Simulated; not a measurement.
**GeSiH4O2 (SMILES [OH][Ge][O][SiH3]): B2PLYP/def2-SVP**

What is the electronic atomisation energy of GeSiH4O2 at B2PLYP/def2-SVP? 

The calculation is run with an electronic-structure code.

72 further runs of the same task are left out: 72 set aside as unsound or not needed.

## (1) The system as given

GeSiH4O2 has 8 atoms, charge 0, and is taken as a singlet. SMILES: `[OH][Ge][O][SiH3]`. Geometry: relaxed at PBE0-D4/def2-TZVP. This is one conformer, not always the lowest.

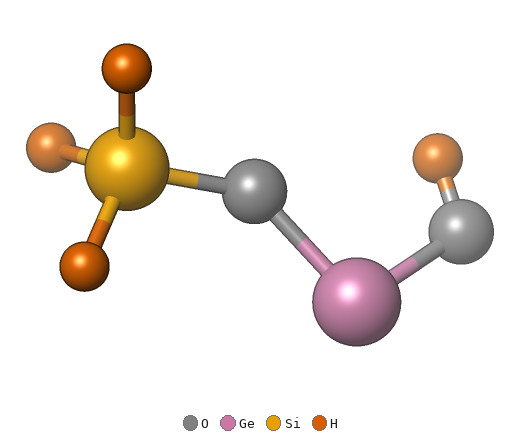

Viewed from a chosen angle; oxygen grey, germanium pink, silicon amber, hydrogen orange.

## (2) The energy at B2PLYP/def2-SVP

job.yaml reads:

```yaml
crystal:
  periodic: [false, false, false]
  atoms:
    - {symbol: O, position_ang: [1.410100, 2.505300, 0.149500]}
    - {symbol: Ge, position_ang: [1.623900, 0.902600, -0.581400]}
    - {symbol: O, position_ang: [0.084300, 0.200200, 0.031000]}
    - {symbol: Si, position_ang: [-0.715100, -1.229100, -0.056600]}
    - {symbol: H, position_ang: [0.587200, 2.577300, 0.646600]}
    - {symbol: H, position_ang: [-2.046000, -1.018000, -0.682500]}
    - {symbol: H, position_ang: [0.048600, -2.214700, -0.872700]}
    - {symbol: H, position_ang: [-0.900800, -1.780800, 1.310300]}
basis:
  gaussian: {orbitals: def2-SVP}
correlation: {frozen_orbitals: {Ge: 9, H: 0, O: 1, Si: 5}}
hamiltonian: {xc: {name: B2PLYP}}
output: {orbitals: {seedname: orbitals}}
accuracy: high
```

On the command line:

```console
dft run job.yaml --threads 1 --pin off --max-ram 3480MiB --events-out events.jsonl --progress --plain --runs-dir runs
```

Log:

```text
Warning: RAYON_NUM_THREADS=1 ignored (pool sized by the plan → 1); use --threads N
Functional definition: B2PLYP
  name "B2PLYP"
  parameter a = 0.53
  parameter c = 0.27
  exchange = (1 - a)*b88_x + a*exact_x
  correlation = (1 - c)*lyp_c + c*(mp2_os + mp2_ss)
2045 factors; integrals over basis functions are off by at most 4.6e-9 eV
mean field evaluation 1: about -68514.1783 eV, gradient 6.0e1 eV
mean field evaluation 2: about -68514.4381 eV, gradient 6.0e1 eV
mean field evaluation 4: about -68520.9589 eV, gradient 3.1e0 eV
mean field evaluation 8: about -68521.0092 eV, gradient 3.0e-1 eV
mean field evaluation 16: about -68521.0093 eV, gradient 9.4e-5 eV
mean field -68521.00931461 eV, -2518.1006471036 hartree, gradient 2.8e-8 eV, S^2 0.000000; 0 other end points of the search recorded, 0 dependent functions left out
16 core orbitals not correlated: weight in the atoms' cores, before any rotation towards them, 1.000 or more for the frozen orbitals, at most 0.000 for the correlated occupied ones
reference -68521.00934055 eV, -2518.1006480570 hartree; 17, 17 occupied and 65, 65 virtual orbitals, 2045 factors
second order -22.87614984 eV of doubles, -0.00000000 eV of singles
Total energy: -68527.18590101 eV, -2518.3276324672 hartree
```

It took 15 s on 1 thread of Arm Neoverse V1, shared host; peak memory 0.36 GiB.

## (3) The Ge atom at the same level

job.yaml reads:

```yaml
crystal:
  periodic: [false, false, false]
  atoms:
    - {symbol: Ge, position_ang: [0.000000, 0.000000, 0.000000]}
basis:
  gaussian:
    orbitals: def2-SVP
hamiltonian:
  xc: {name: B2PLYP}
magnetization:
  spin_polarized: true
  initial_magnetization: 2
accuracy: high
correlation:
  frozen_orbitals: {Ge: 9}
```

Run the same way, it converges to -2076.28528 Eh (log not shown).

## (4) The H atom, same level

in.yaml reads:

```yaml
crystal:
  periodic: [false, false, false]
  atoms:
    - {symbol: H, position_ang: [0.000000, 0.000000, 0.000000]}
basis:
  gaussian:
    orbitals: def2-SVP
magnetization:
  spin_polarized: true
  initial_magnetization: 1
hamiltonian:
  xc: {name: B2PLYP}
correlation:
  frozen_orbitals: {H: 0}
accuracy: high
```

Run the same way, it converges to -0.49793 Eh (log not shown).

## (5) The O atom at the same level

in.yaml reads:

```yaml
crystal:
  periodic: [false, false, false]
  atoms:
    - {symbol: O, position_ang: [0.000000, 0.000000, 0.000000]}
basis:
  gaussian:
    orbitals: def2-SVP
total_charge: 0
magnetization:
  spin_polarized: true
  initial_magnetization: 2
hamiltonian:
  xc: {name: B2PLYP}
correlation:
  frozen_orbitals: {O: 1}
accuracy: high
```

Run the same way, it converges to -74.94441 Eh (log not shown).

## (6) The Si atom at the same level

job.yaml reads:

```yaml
crystal:
  periodic: [false, false, false]
  atoms:
    - {symbol: Si, position_ang: [0.000000, 0.000000, 0.000000]}
basis:
  gaussian: {orbitals: def2-SVP}
magnetization: {spin_polarized: true, initial_magnetization: 2}
hamiltonian: {xc: {name: B2PLYP}}
correlation: {frozen_orbitals: {Si: 5}}
accuracy: high
```

Run the same way, it converges to -289.15159 Eh (log not shown).

## (7) Summary of results

At B2PLYP/def2-SVP, 16 core orbitals frozen:

| quantity | value |
| --- | --- |
| molecule: total energy | -2518.32763 Eh |
| molecule: HOMO energy (SCF part's orbitals) | -8.76 eV |
| molecule: LUMO energy (SCF part's orbitals) | -0.54 eV |
| molecule: HOMO–LUMO gap (SCF part's orbitals) | 8.22 eV |
| Ge atom: total energy | -2076.28528 Eh |
| Ge atom: ⟨S²⟩ | 2.004 |
| H atom: total energy | -0.49793 Eh |
| H atom: ⟨S²⟩ | 0.750 |
| O atom: total energy | -74.94441 Eh |
| O atom: ⟨S²⟩ | 2.003 |
| Si atom: total energy | -289.15159 Eh |
| Si atom: ⟨S²⟩ | 2.005 |
| electronic atomisation energy | 27.490 eV |

Taking the molecule apart into free atoms costs 27.49 eV (634 kcal/mol), before zero-point energy and without spin-orbit coupling.
